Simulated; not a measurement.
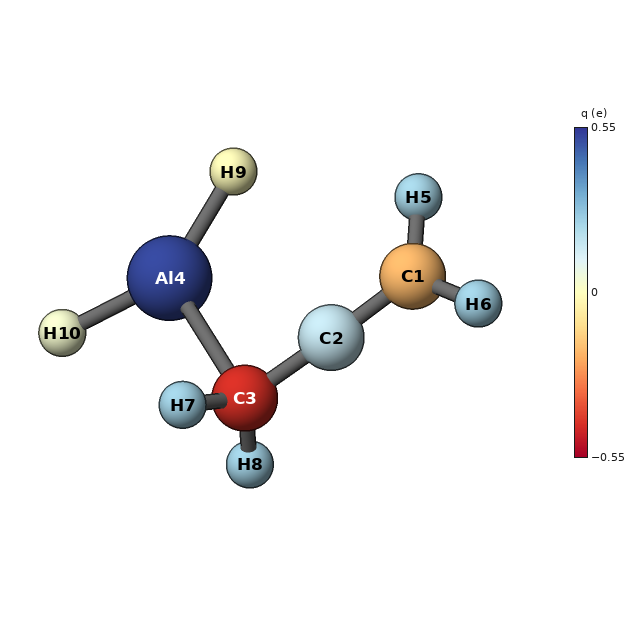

Atoms are coloured by their Mulliken charges. State: charge +1, singlet. The geometry was computed by an optimisation with PBE0-D4/def2-TZVP. No frequency run is at hand to confirm it as a minimum. Method: RKS PBE0-D4/def2-TZVP.

### Which atom carries the highest charge (most positive or least negative)?

Al4 (0.51 e).

### And the lowest?

C3 (−0.44 e).

List the Mulliken charges.

| atom | value (e) |
| --- | --- |
| C1 | −0.19 |
| C2 | 0.16 |
| C3 | −0.44 |
| Al4 | 0.51 |
| H5 | 0.23 |
| H6 | 0.23 |
| H7 | 0.24 |
| H8 | 0.24 |
| H9 | −0.01 |
| H10 | 0.03 |

Mulliken values depend strongly on the basis set and can even reverse the polarity of a bond.

Run time: the PBE0-D4/def2-TZVP run behind this (10 atoms in its input) needed 31 s (wall time) on 2 threads of Arm Neoverse V2. The host was shared, so the time is rough. The program was a development build.
